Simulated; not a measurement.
**Two self-consistent states of Li2Cr2Sb2O**

Aim: solve Li2Cr2Sb2O (a known structure type filled with other elements, at an estimated volume) from each of its saved states, at one geometry and mesh, and see which is lowest and how they differ.

Method: DFT, r2SCAN, with U_eff = 1.32 eV on Cr d, plane waves, PAW.

**1. Geometry**

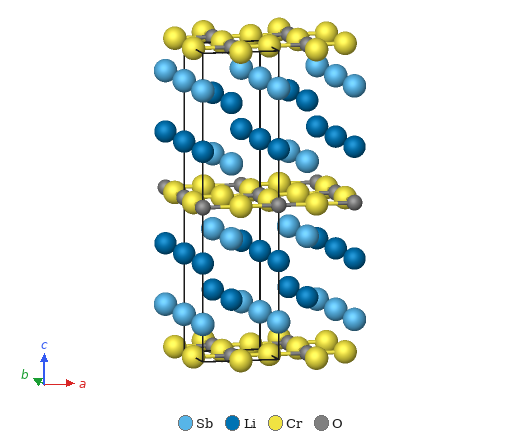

Viewed slightly off an axis; antimony blue, lithium blue, chromium yellow, oxygen grey. 2×2×1 cells are drawn. The cell drawn here is the conventional one, which holds 2 of the cells typed in the input.

Symmetry: I4/mmm, No. 139, tetragonal system. Conventional cell: a = 3.860 Å, b = 3.860 Å, c = 15.391 Å, α = 90.00°, β = 90.00°, γ = 90.00°. Sb (site symmetry 4mm) has 4 Cr at 2.69 Å and 5 Li at 2.88 to 3.04 Å as nearest neighbours. Li (site symmetry 4mm) has 1 O at 2.79 Å and 5 Sb at 2.88 to 3.04 Å as nearest neighbours. Cr (site symmetry mmm) is surrounded by 2 O at 1.93 Å. O (site symmetry 4/mmm) is surrounded by 4 Cr at 1.93 Å and 2 Li at 2.79 Å.

Coordinates:

```
CELL_PARAMETERS angstrom
0.00000 3.85991 0.00000
3.85991 0.00000 0.00000
1.92995 1.92995 -7.69542
ATOMIC_POSITIONS crystal
Sb 0.12149 0.12149 0.75702
Sb 0.87851 0.87851 0.24298
Li 0.31880 0.31880 0.36240
Li 0.68120 0.68120 0.63760
Cr 0.50000 0.00000 0.00000
Cr 0.00000 0.50000 0.00000
O 0.50000 0.50000 0.00000
```

The states: A, Cr5 up, Cr6 down (collinear spin); B, Cr5 up, Cr6 up (collinear spin). Each run reads its own saved solution as saved_state.

**2. State A: the run**

input.yaml reads:

```yaml
crystal:
  lattice:
    - [0.0, 3.85990647, 0.0]
    - [3.85990647, 0.0, 0.0]
    - [1.92995274, 1.92995274, -7.69542444]
  atoms:
    - { symbol: Sb, position: [0.12149, 0.12149, 0.75702] }
    - { symbol: Sb, position: [0.87851, 0.87851, 0.24298] }
    - { symbol: Li, position: [0.3188, 0.3188, 0.3624] }
    - { symbol: Li, position: [0.6812, 0.6812, 0.6376] }
    - { symbol: Cr, position: [0.5, 0.0, 0.0], spin: 3.0 }
    - { symbol: Cr, position: [0.0, 0.5, 0.0], spin: -3.0 }
    - { symbol: O, position: [0.5, 0.5, 0.0] }
  symmetry: { detect: false, time_reversal: true }
kpoints:
  mp_grid: { grid: [5, 5, 5], shift: [0, 0, 0] }
  band_path:
    path:
      - [0.0, 0.0, 0.0]
      - [0.5, 0.5, 0.5]
      - [0.5, 0.5, 0.25]
      - [0.0, 0.5, 0.0]
      - [0.0, 0.0, 0.0]
      - [0.0, 0.0, -0.5]
      - [0.0, 0.46855161, -0.2657242]
      - [0.0, 0.53144839, 0.2657242]
      - [0.0, 0.0, 0.0]
      - [0.5, 0.5, 0.5]
      - [0.46855161, 0.53144839, 0.5]
    npoints: 7
magnetization:
  spin_polarized: true
scf:
  occupations: { method: cold, width: 0.0158 }
  lower_state_search: "off"
  max_iter: 200
hamiltonian:
  pseudopotentials: { kind: paw }
  xc: r2scan
  hubbard:
    projectors: all-electron-ortho-atomic
    sites: [{ species: Cr, l: d, u_eff: 1.32 }]
basis:
  ecutwfc: 500
  fft_grid_basis: typed
output:
  forces: true
  stress: true
  eigenvalues: true
  bader: true
  populations: true
  elf: true
  write_potential: true
  volumetric_format: npy
  dos:
    e_range: [-12, 8]
    de: 0.05
    projected: { site_lists: { Cr: [Cr], Li: [Li], O: [O], Sb: [Sb] } }
checkpoint:
  read: saved_state
```

Run with:

```
> dft run input.yaml --threads 1 --pin off --max-ram 2560MiB --backend cpu --events-out ev --progress --plain --runs-dir out
```

The log of the run, cut to the lines that bear on the results:

```text
Warning: RAYON_NUM_THREADS=1 ignored (pool sized by the plan → 1); use --threads N
Sb: projections on atomic orbitals take those of the free atom [Kr] 4d10 5s2 5p3, of charge +0.00 (hamiltonian.pseudopotentials.projection_atoms); the dataset's partial waves leave at most 3.6e-6 of an orbital's norm unspanned inside its sphere
Li: projections on atomic orbitals take those of the free atom 1s2 2s1, of charge +0.00 (hamiltonian.pseudopotentials.projection_atoms); the dataset's partial waves leave at most 8.9e-11 of an orbital's norm unspanned inside its sphere
Cr: projections on atomic orbitals take those of the free atom [Ne] 3s2 3p6 3d5 4s1, of charge +0.00 (hamiltonian.pseudopotentials.projection_atoms); the dataset's partial waves leave at most 7.0e-7 of an orbital's norm unspanned inside its sphere
O: projections on atomic orbitals take those of the free atom [He] 2s2 2p4, of charge +0.00 (hamiltonian.pseudopotentials.projection_atoms); the dataset's partial waves leave at most 1.9e-8 of an orbital's norm unspanned inside its sphere
[...]
Pseudopotentials: kind: paw
Pseudopotential: Sb, paw, valence charge 15, recommended cutoff 500 eV (meta_gga), Sb.paw
Pseudopotential: Li, paw, valence charge 3, recommended cutoff 500 eV (meta_gga), Li.paw
Pseudopotential: Cr, paw, valence charge 14, recommended cutoff 500 eV (meta_gga), Cr.paw
Pseudopotential: O, paw, valence charge 6, recommended cutoff 500 eV (meta_gga), O.paw
[...]
E sigma→0 (E₀):  -20743.441786 eV
Entropy (-TS):   -0.000019 eV (-0.003 meV/atom)
Fermi energy:    10.787270 eV
[...]
--- Forces (eV/Å), atoms counted from 1 ---
  atom   1  Sb     0.00000197     0.00001034     1.69511338
  atom   2  Sb    -0.00000195    -0.00001035    -1.69511338
  atom   3  Li    -0.00000395    -0.00000719     0.00943127
  atom   4  Li     0.00000395     0.00000719    -0.00943126
  atom   5  Cr     0.00000003     0.00000004    -0.00000001
  atom   6  Cr     0.00000002     0.00000002     0.00000001
  atom   7  O      0.00000001     0.00000001     0.00000002
[...]
--- Stress (GPa, compression-positive) ---
       13.855690      -0.000025       0.000006
       -0.000009      15.916477       0.000073
       -0.000021       0.000058       5.353694
  P = ⅓ Tr σ = 11.7086 GPa (117.086 kbar)
--- Band table (eV; the first three rows and the last of 126) ---
[...]
Occupation matrices written to <dir>
--- Löwdin populations: 7 sites ---
  site symbol       q [e]    m [muB]
     0     Sb     15.7198    -0.0694
     1     Sb     15.7198    -0.0694
     2     Li      2.3729     0.0004
     3     Li      2.3729     0.0004
     4     Cr     13.3350     3.1459
     5     Cr     13.3529    -2.7292
     6      O      6.8009    -0.0193
  spilling = 0.004655 (of n_electrons = 70.000000)
--- Bader charges: 7 sites ---
  site symbol  charge [e]  shift [e]    m [muB]
     0     Sb     -1.3005     0.0017    -0.0485
     1     Sb     -1.3004     0.0017    -0.0485
     2     Li      0.8834     0.0005    -0.0002
     3     Li      0.8834     0.0005    -0.0002
     4     Cr      1.0900     0.0021     3.0374
     5     Cr      1.0946     0.0021    -2.6565
     6      O     -1.3505     0.0017    -0.0148
  estimated error of the sums over rays = 9.3e-4 e
```

Run time: 7.4 min. Hardware: 1 thread of Arm Neoverse V1, shared host; peak memory 1.4 GiB.

**3. What state A looks like**

States per cell by energy window, from dos.tsv and pdos.tsv (tetrahedra; eV from the Fermi level):

| from | to | total | up | down | Cr d | O p | Sb p |
| --- | --- | --- | --- | --- | --- | --- | --- |
| -8.0 | -7.0 | 2.13 | 1.06 | 1.08 | 0.48 | 1.39 | 0.09 |
| -7.0 | -6.0 | 3.08 | 1.54 | 1.54 | 0.69 | 2.00 | 0.23 |
| -6.0 | -5.0 | 1.17 | 0.57 | 0.61 | 0.38 | 0.27 | 0.37 |
| -5.0 | -4.0 | 2.54 | 1.34 | 1.19 | 0.81 | 0.07 | 1.36 |
| -4.0 | -3.0 | 5.85 | 2.94 | 2.90 | 3.07 | 0.22 | 2.21 |
| -3.0 | -2.0 | 3.90 | 1.91 | 1.99 | 1.86 | 0.23 | 1.51 |
| -2.0 | -1.0 | 3.64 | 1.81 | 1.83 | 1.55 | 0.39 | 1.48 |
| -1.0 | 0.0 | 1.26 | 0.71 | 0.55 | 0.36 | 0.07 | 0.75 |
| 0.0 | 1.0 | 2.43 | 1.25 | 1.18 | 1.28 | 0.03 | 0.77 |
| 1.0 | 2.0 | 2.73 | 1.46 | 1.28 | 1.73 | 0.04 | 0.44 |
| 2.0 | 3.0 | 5.70 | 3.03 | 2.67 | 3.86 | 0.19 | 0.67 |
| 3.0 | 4.0 | 3.43 | 1.35 | 2.08 | 1.96 | 0.25 | 0.42 |

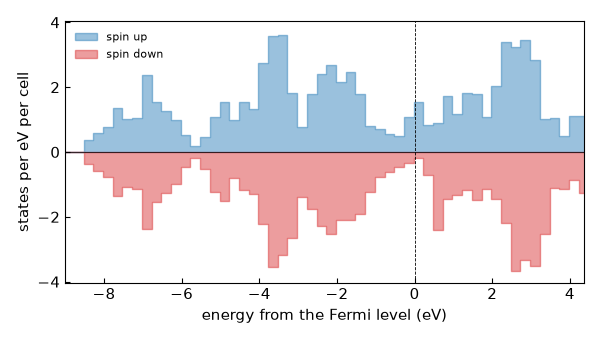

Density of states by spin, in bins of 0.25 eV.

By element, from the tables in the log (a charge is positive for electrons lost):

| element | atoms | Bader charge (e) | Bader volume (Å³) | Löwdin charge (e) | Bader moment, size (μB) |
| --- | --- | --- | --- | --- | --- |
| Sb | 2 | -1.30 | 38.3 | -0.72 | 0.05 |
| Li | 2 | +0.88 | 4.0 | +0.63 | 0.00 |
| Cr | 2 | +1.09 | 9.8 | +0.65 to +0.67 | 2.66 to 3.04 |
| O | 1 | -1.35 | 10.5 | -0.80 | 0.01 |

Löwdin charges rest on a small set of atomic orbitals that misses 0.5 % of the electrons, so they need not add up to the cell's charge and can differ from Bader's even in sign.

Eigenvalues of the corrected shells' occupation matrices:

| atom | shell | spin | eigenvalues |
| --- | --- | --- | --- |
| Cr5 | d | up | 0.36 0.73 0.94 0.96 0.99 |
| Cr5 | d | down | 0.09 0.10 0.17 0.25 0.29 |
| Cr6 | d | up | 0.09 0.10 0.18 0.27 0.46 |
| Cr6 | d | down | 0.34 0.55 0.94 0.97 0.99 |

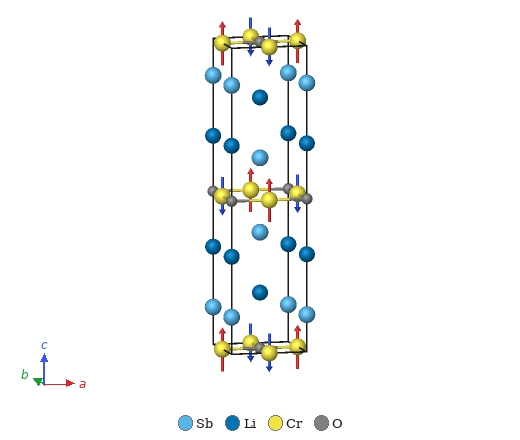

Site moments over 0.3 μB, as arrows (values hang on how the density is shared out, so they can differ from the log's spheres): up red, down blue; without spin-orbit coupling their axis is free, so they are drawn up the page.

**4. Run from state B**

input.yaml reads:

```yaml
crystal:
  lattice:
    - [0.0, 3.85990647, 0.0]
    - [3.85990647, 0.0, 0.0]
    - [1.92995274, 1.92995274, -7.69542444]
  atoms:
    - { symbol: Sb, position: [0.12149, 0.12149, 0.75702], spin: 0.0 }
    - { symbol: Sb, position: [0.87851, 0.87851, 0.24298], spin: 0.0 }
    - { symbol: Li, position: [0.3188, 0.3188, 0.3624], spin: 0.0 }
    - { symbol: Li, position: [0.6812, 0.6812, 0.6376], spin: 0.0 }
    - { symbol: Cr, position: [0.5, 0.0, 0.0], spin: 3.0 }
    - { symbol: Cr, position: [0.0, 0.5, 0.0], spin: 3.0 }
    - { symbol: O, position: [0.5, 0.5, 0.0], spin: 0.0 }
  symmetry: { detect: false, time_reversal: true }
kpoints:
  mp_grid: { grid: [5, 5, 5], shift: [0, 0, 0] }
magnetization:
  spin_polarized: true
scf:
  occupations: { method: cold, width: 0.0158 }
  lower_state_search: "off"
  max_iter: 200
hamiltonian:
  pseudopotentials: { kind: paw }
  xc: r2scan
  hubbard:
    projectors: all-electron-ortho-atomic
    sites: [{ species: Cr, l: d, u_eff: 1.32 }]
basis:
  ecutwfc: 500
  fft_grid_basis: typed
output:
  forces: true
  stress: true
  eigenvalues: true
  bader: true
  populations: true
  elf: true
  write_potential: true
  volumetric_format: npy
  dos:
    e_range: [-12, 8]
    de: 0.05
    projected: { site_lists: { Cr: [Cr], Li: [Li], O: [O], Sb: [Sb] } }
checkpoint:
  read: saved_state
```

Run with:

```
> dft run input.yaml --threads 1 --pin off --max-ram 2560MiB --backend cpu --events-out ev --progress --plain --runs-dir out
```

The log of the run, cut to the lines that bear on the results:

```text
Warning: RAYON_NUM_THREADS=1 ignored (pool sized by the plan → 1); use --threads N
Sb: projections on atomic orbitals take those of the free atom [Kr] 4d10 5s2 5p3, of charge +0.00 (hamiltonian.pseudopotentials.projection_atoms); the dataset's partial waves leave at most 3.6e-6 of an orbital's norm unspanned inside its sphere
Li: projections on atomic orbitals take those of the free atom 1s2 2s1, of charge +0.00 (hamiltonian.pseudopotentials.projection_atoms); the dataset's partial waves leave at most 8.9e-11 of an orbital's norm unspanned inside its sphere
Cr: projections on atomic orbitals take those of the free atom [Ne] 3s2 3p6 3d5 4s1, of charge +0.00 (hamiltonian.pseudopotentials.projection_atoms); the dataset's partial waves leave at most 7.0e-7 of an orbital's norm unspanned inside its sphere
[...]
       18.615278       0.000208      -0.000039
        0.000208      18.615279      -0.000045
       -0.000053      -0.000060       6.770432
  P = ⅓ Tr σ = 14.6670 GPa (146.670 kbar)
--- Band table (eV; the first three rows and the last of 126) ---
[...]
Occupation matrices written to <dir>
--- Löwdin populations: 7 sites ---
  site symbol       q [e]    m [muB]
     0     Sb     15.7254    -0.3980
     1     Sb     15.7254    -0.3980
     2     Li      2.3735     0.0055
     3     Li      2.3735     0.0055
     4     Cr     13.3362     3.3280
     5     Cr     13.3362     3.3280
     6      O      6.8094     0.0825
  spilling = 0.004576 (of n_electrons = 70.000000)
--- Bader charges: 7 sites ---
  site symbol  charge [e]  shift [e]    m [muB]
     0     Sb     -1.3049     0.0017    -0.2694
     1     Sb     -1.3049     0.0017    -0.2694
     2     Li      0.8833     0.0005    -0.0048
     3     Li      0.8833     0.0005    -0.0048
     4     Cr      1.0946     0.0021     3.1859
     5     Cr      1.0947     0.0021     3.1859
     6      O     -1.3460     0.0016     0.1768
  estimated error of the sums over rays = 8.8e-4 e
```

It took 5.1 min on 1 thread of Arm Neoverse V1, shared host; peak memory 1.1 GiB.

**5. What state B looks like**

Counts of states in windows (eV from the Fermi level; tetrahedra), total and projected:

| from | to | total | up | down | Cr d | O p | Sb p |
| --- | --- | --- | --- | --- | --- | --- | --- |
| -8.0 | -7.0 | 2.25 | 1.48 | 0.77 | 0.58 | 1.40 | 0.10 |
| -7.0 | -6.0 | 2.29 | 1.17 | 1.12 | 0.44 | 1.54 | 0.17 |
| -6.0 | -5.0 | 1.67 | 0.56 | 1.11 | 0.39 | 0.86 | 0.30 |
| -5.0 | -4.0 | 2.58 | 1.54 | 1.03 | 0.91 | 0.12 | 1.23 |
| -4.0 | -3.0 | 4.33 | 3.08 | 1.24 | 2.06 | 0.15 | 1.84 |
| -3.0 | -2.0 | 5.15 | 3.25 | 1.90 | 2.47 | 0.18 | 2.13 |
| -2.0 | -1.0 | 3.49 | 2.23 | 1.26 | 1.67 | 0.35 | 1.26 |
| -1.0 | 0.0 | 1.97 | 1.41 | 0.56 | 0.72 | 0.15 | 0.97 |
| 0.0 | 1.0 | 1.43 | 1.17 | 0.26 | 0.63 | 0.02 | 0.60 |
| 1.0 | 2.0 | 3.02 | 1.43 | 1.59 | 1.70 | 0.09 | 0.61 |
| 2.0 | 3.0 | 4.51 | 1.30 | 3.21 | 2.82 | 0.15 | 0.66 |
| 3.0 | 4.0 | 3.59 | 0.56 | 3.03 | 2.29 | 0.14 | 0.30 |

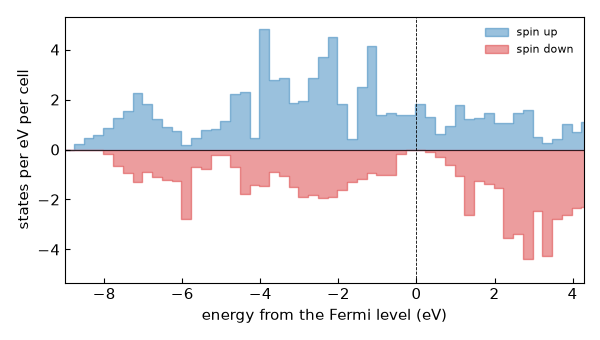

Density of states by spin, in bins of 0.25 eV.

By element, from the tables in the log (a charge is positive for electrons lost):

| element | atoms | Bader charge (e) | Bader volume (Å³) | Löwdin charge (e) | Bader moment, size (μB) |
| --- | --- | --- | --- | --- | --- |
| Sb | 2 | -1.30 | 38.4 | -0.73 | 0.27 |
| Li | 2 | +0.88 | 4.0 | +0.63 | 0.00 |
| Cr | 2 | +1.09 | 9.7 | +0.66 | 3.19 |
| O | 1 | -1.35 | 10.5 | -0.81 | 0.18 |

Löwdin charges rest on a small set of atomic orbitals that misses 0.5 % of the electrons, so they need not add up to the cell's charge and can differ from Bader's even in sign.

Occupation eigenvalues of the Hubbard shells:

| atom | shell | spin | eigenvalues |
| --- | --- | --- | --- |
| Cr5 | d | up | 0.38 0.75 0.97 0.99 0.99 |
| Cr5 | d | down | 0.07 0.10 0.13 0.23 0.28 |
| Cr6 | d | up | 0.38 0.75 0.97 0.99 0.99 |
| Cr6 | d | down | 0.07 0.10 0.13 0.23 0.28 |

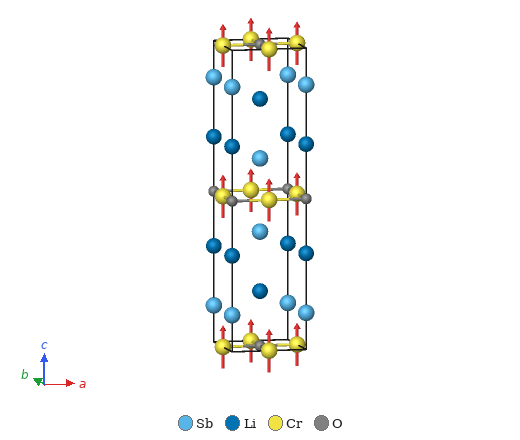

Site moments over 0.3 μB, as arrows (values hang on how the density is shared out, so they can differ from the log's spheres): up red, down blue; without spin-orbit coupling their axis is free, so they are drawn up the page.

**6. The states side by side**

| state | free energy (meV/atom) | largest site moment (μB) | size of the net moment (μB/cell) | gap (eV) | pressure (GPa) | largest force (eV/Å) | SCF cycles |
| --- | --- | --- | --- | --- | --- | --- | --- |
| A | 0.0 | 3.04 | 0.27 | metal | 11.7 | 1.70 | 13 |
| B | 42.1 | 3.19 | 6.00 | half-metal | 14.7 | 1.97 | 10 |

**Reading.** State A wins by 42.1 meV per atom over B. They differ in kind: A is a metal, B is a half-metal. At the same volume their pressures differ by 3.0 GPa. Every run converged, so convergence alone does not show that a state is the lowest.

Limits of this run: the k mesh is coarse if the cell is a metal.
